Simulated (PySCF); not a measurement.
C10H14 (SMILES C=CCCC(=C)[C@H]1CC1=C)

```xyz
24

C     2.3564    1.6612    0.3257
C     2.4832    0.4106   -0.0739
C     1.9863   -0.7773    0.6850
C     0.9820   -1.5852   -0.1535
C    -0.2197   -0.7526   -0.5029
C    -0.4604   -0.3438   -1.7406
C    -1.0881   -0.3778    0.6403
C    -1.3350    1.1017    0.9448
C    -2.4018    0.2490    0.4299
C    -3.6423    0.1198    0.0387
H     2.7253    2.4887   -0.2563
H     1.8800    1.9112    1.2599
H     2.9624    0.1862   -1.0183
H     1.5177   -0.4517    1.6151
H     2.8320   -1.4250    0.9356
H     0.6683   -2.4645    0.4162
H     1.4689   -1.9278   -1.0682
H    -1.3201    0.2576   -1.9829
H     0.1910   -0.5995   -2.5585
H    -0.9898   -1.0296    1.5026
H    -1.3619    1.4179    1.9785
H    -0.8871    1.8232    0.2757
H    -4.3317    0.9493    0.0557
H    -4.0272   -0.8219   -0.3187
```

Geometry: GFN2-xTB.

Level of theory: PySCF, PBE0/6-31G*, SCF density, gas phase, non-relativistic.

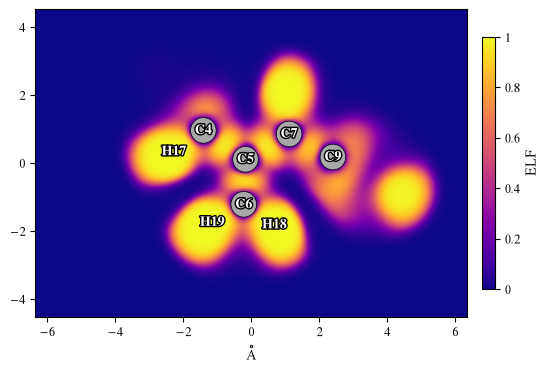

Figure 1. Electron localisation function on the plane of atoms C4, C5 and C6. Grey discs cover the atomic cores.

What do the fields say about this system?

- The section cuts through C and H sites.
- C–C (1.33 Å): the ELF peaks at about 0.95 between the atoms (a short, multiple covalent bond).
- C–H (1.08 Å): the ELF climbs to about 1 towards the hydrogen, as it does in any bond to H: an ordinary covalent bond to hydrogen.
- C–C (1.48 Å): the ELF peaks at about 0.95 between the atoms; localised, covalent bonding.
- C–C (1.50 Å): the ELF peaks at about 0.95 between the atoms, as expected for a shared electron pair.

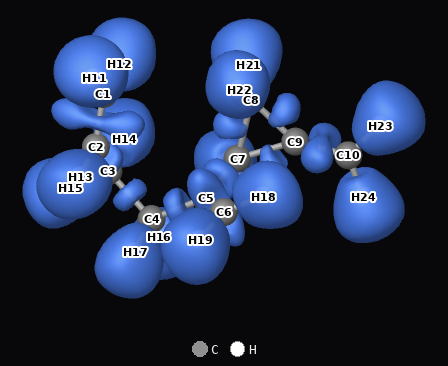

Figure 2. Isosurface of the electron localisation function at 0.8 (blue), seen across its widest extent. Core shells and regions of very low density are left out.

What do the ELF domains correspond to?

At this value the surface marks out ten regions between bonded C–C atoms (shared pairs) and 14 regions around hydrogen nuclei.


C–C (1.31 Å): the ELF peaks at about 0.95 between the atoms; a short, multiple covalent bond.

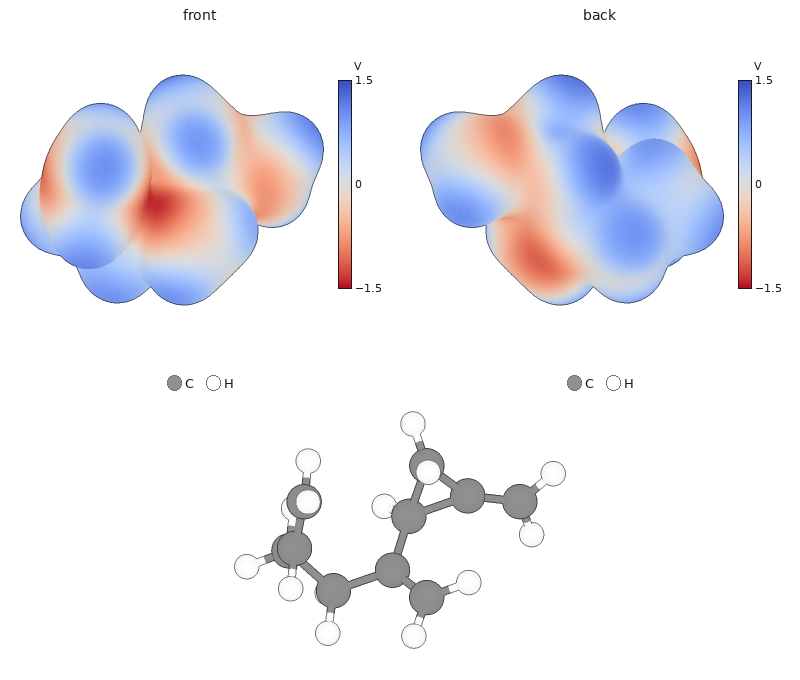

Figure 3. The molecular electrostatic potential painted on the density surface at 0.004 e/bohr³, seen from the front and from behind; red is negative and blue positive. The bare structure is drawn below in the same view.

Where is the surface potential most negative and most positive?

The most negative region (about −1.3 V) lies over the π face of C1, C2, C5 and C6, the most positive (about +1.1 V) over H20 and H21.

What dipole moment does the calculation give?

Its dipole moment is 0.62 D.

Timing: the PBE0/6-31G* NMR shielding run behind this (24 atoms in its input) took 72 s of wall time on one thread of AMD EPYC, with a peak memory of 0.86 GiB. The host was shared, so the time is rough.
